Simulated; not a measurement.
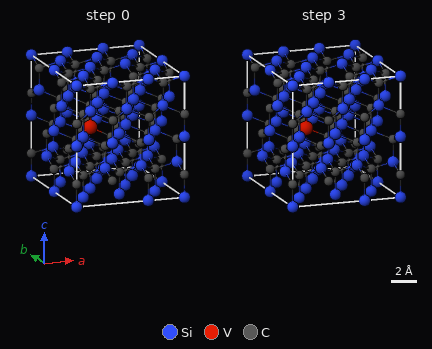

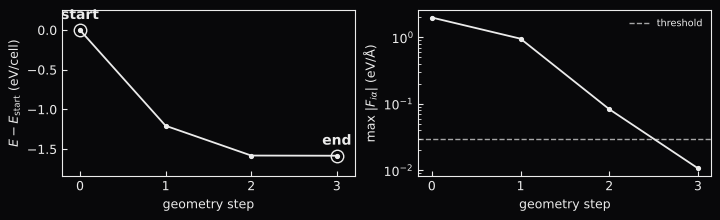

First and last geometry of a relaxation of a defect cell of composition Si47VC48 (cell charge +2), with the history of the run. The picture is a ball-and-stick view of the cell of the calculation, seen slightly off an axis.

These are results of an electronic-structure code, DFT, PBEsol, PAW, plane waves, not measurements. (plane-wave cutoff 420 eV; k-point mesh 1 × 1 × 1; mesh shifted by (0.25, 0.25, 0.25); collinear spin; atoms relaxed in a fixed cell; force threshold 0.03 eV/Å; at most 80 steps)

Q: Read the history and describe the run.

A: It converged. The largest move is that of the V atom, 0.084 Å roughly along [−1 0 −2]. Largest moves by element: V 0.084 Å, C 0.071 Å, Si 0.067 Å. The lattice vectors keep their values. Near-neighbour distances that change, for instance: C–V 1.820 → 1.926 Å, C–Si 1.965 → 1.883 Å, C–Si 1.811 → 1.888 Å, C–Si 1.834 → 1.891 Å. Among the angles between lasting bonds that change: Si–C–V 112.8° → 107.1°, C–V–C 112.3° → 108.2°, C–V–C 106.9° → 110.7°. The energy falls by 1.583 eV per cell of the calculation in 3 geometry steps. The largest force component goes from 2 to 0.011 eV/Å. The run took 4.5 s on 1 × NVIDIA GB200 with 8 threads of Arm Neoverse-V2, peak memory 2 GiB.

Limits of the set-up: the cell is charged, on a uniform background, and energies carry no finite-size correction.
